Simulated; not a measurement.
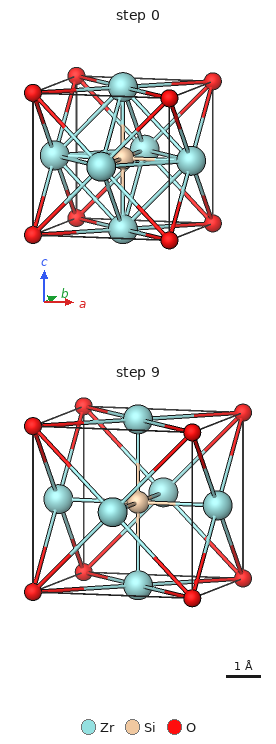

The structure of solid Zr3SiO (a generated structure, set up in Pm-3m) (coarse preliminary run) before (top) and after (bottom) a relaxation, at one scale.

Style: ball-and-stick. Shown: the cell of the calculation, slightly off an axis.

Method: DFT PBE, scalar-relativistic, plane waves, PAW.

Input
```yaml
crystal:
  lattice:
    - [4.21800198, 0.0, 0.0]
    - [0.0, 4.21800198, 0.0]
    - [0.0, 0.0, 4.21800198]
  atoms:
    - { symbol: Zr, position: [0.0, 0.5, 0.5] }
    - { symbol: Zr, position: [0.5, 0.0, 0.5] }
    - { symbol: Zr, position: [0.5, 0.5, 0.0] }
    - { symbol: Si, position: [0.5, 0.5, 0.5] }
    - { symbol: O, position: [0.0, 0.0, 0.0] }
basis:
  ecutwfc: 420
kpoints:
  mp_grid: { grid: [4, 4, 4] }
hamiltonian:
  xc: pbe
scf:
  occupations: { method: gaussian, width: 0.1 }
  lower_state_search: "off"
output:
  forces: true
  stress: true
  eigenvalues: true
relax:
  adjacent_minimum: "off"
  f_tol: 0.04
  max_steps: 70
  cell: { stress_tol: 0.4 }
```

Command:
```bash
dft run input.yaml --threads 1 --pin off --max-ram 2560MiB --backend cpu --events-out ev --progress --plain --runs-dir out
```

Describe what moved and what it gained.

The atoms keep their places relative to the cell (all moves are under 0.005 Å). The drawn cell changes as follows: a = b = c 4.218 → 4.924 Å (+16.7 %); the volume changes by +59.1 %. Some distances before and after: Zr1–Zr2 2.983 → 3.482 Å, Zr1–O5 2.983 → 3.482 Å, Zr1–Si4 2.109 → 2.462 Å. The space group stays Pm-3m (No. 221). After 7 accepted moves (9 points after the start) the energy has fallen by 1474 meV per atom. All forces vanish by symmetry, so only the cell relaxes. The pressure goes from 76.04 to −0.01 GPa. The SCF was repeated twice at an unchanged geometry on a basis and grid sized afresh for the cell, which shifted the energy by 64.5 meV per atom at most.

Limits of the set-up: the k-point mesh may be coarse for a cell with partly filled bands.

The PBE cell relaxation behind this (5 atoms in its input) needed 20 s of wall time on one thread of Arm Neoverse V1, with a peak memory of 0.38 GiB. The host was shared, and the program was a development build.
